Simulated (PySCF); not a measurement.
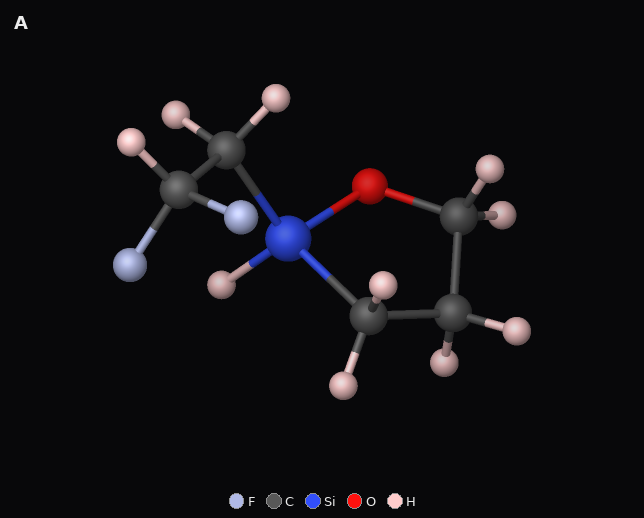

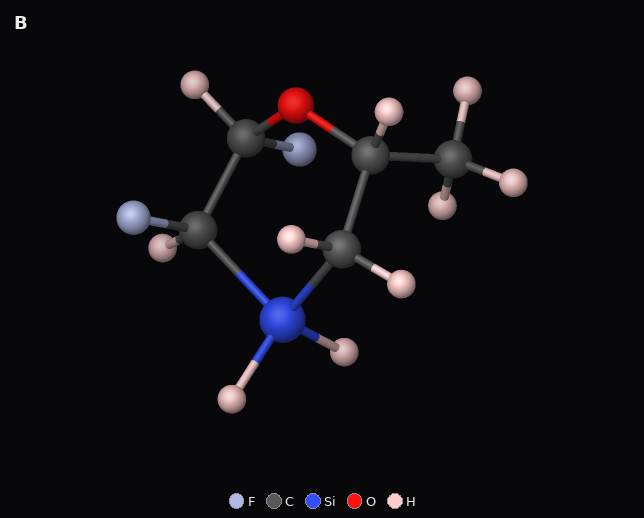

2 stationary structures of one formula. Geometries: PBE0-D3(BJ)/def2-SVP. Electronic energies: PBE0/def2-SVPD (PySCF 2.14.0), without zero-point energy. No frequency run is at hand to confirm each as a minimum. Each is one conformer, not always the lowest.

### Rank them by energy, lowest first.

A is lowest; B lies 153.6 kJ/mol above it. A is `FC(F)C[Si@@H]1CCCO1`, B is `C[C@@H]1C[SiH2][C@@H](F)[C@H](F)O1`.

Give E(B) − E(A) in kJ/mol at these levels too: ωB97X-D/pcSseg-1; PBE0-D3(BJ)/def2-SVP; PBE0/def2-SVPD; PBE0/pcSseg-1.

| level | E(B) − E(A) (kJ/mol) |
| --- | --- |
| ωB97X-D/pcSseg-1 | +155.9 |
| PBE0-D3(BJ)/def2-SVP | +151.9 |
| PBE0/def2-SVPD | +153.6 |
| PBE0/pcSseg-1 | +155.7 |

Cost: 8 timed runs behind this (inputs of 19 atoms) took 32 s to 6.6 min of wall time each (median 94 s), on one thread of Intel Xeon 6975P-C. The hosts were shared with other jobs, which can slow a run.
